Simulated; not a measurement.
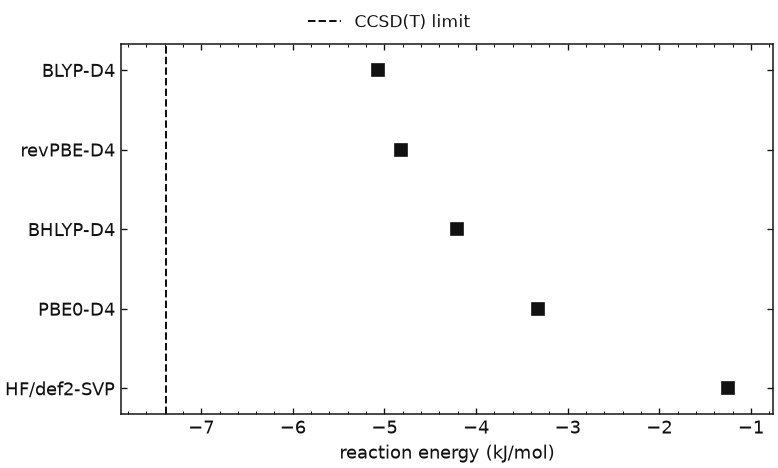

Electronic reaction energy of SnNH₅O ([NH2][SnH2][OH]) + CH₄O (CO) → CH₇NOSn (C[O][SnH2][NH2]) + H₂O (O) (SMILES in brackets) at several levels (functionals in def2-TZVPP unless a basis is named), isolated molecules at PBE0-D4 triple-zeta geometries, minima by their frequencies, no zero-point or thermal terms. The line is frozen-core CCSD(T) at the basis limit (MP2 extrapolated from triple and quadruple zeta, plus CCSD(T) less MP2 in a smaller set). The distance of HF/def2-SVP to the limit includes basis error. Core potentials past Kr.

Q: What range do the values span, the line included?

A: From −7.4 kJ/mol (CCSD(T) limit) to −1.2 kJ/mol (HF/def2-SVP).

Q: Give the values.

A:
```csv
level,kJ/mol,less CCSD(T) limit
BLYP-D4,−5.1,2.3
revPBE-D4,−4.8,2.6
BHLYP-D4,−4.2,3.2
PBE0-D4,−3.3,4.1
HF/def2-SVP,−1.2,6.1
CCSD(T) limit,−7.4,0.0
```

Caveats: outer-core shells are correlated without core-valence functions, which makes the correlated values less sure; spin-orbit coupling is left out, and with Sn it can shift these values; one conformer of each flexible molecule.
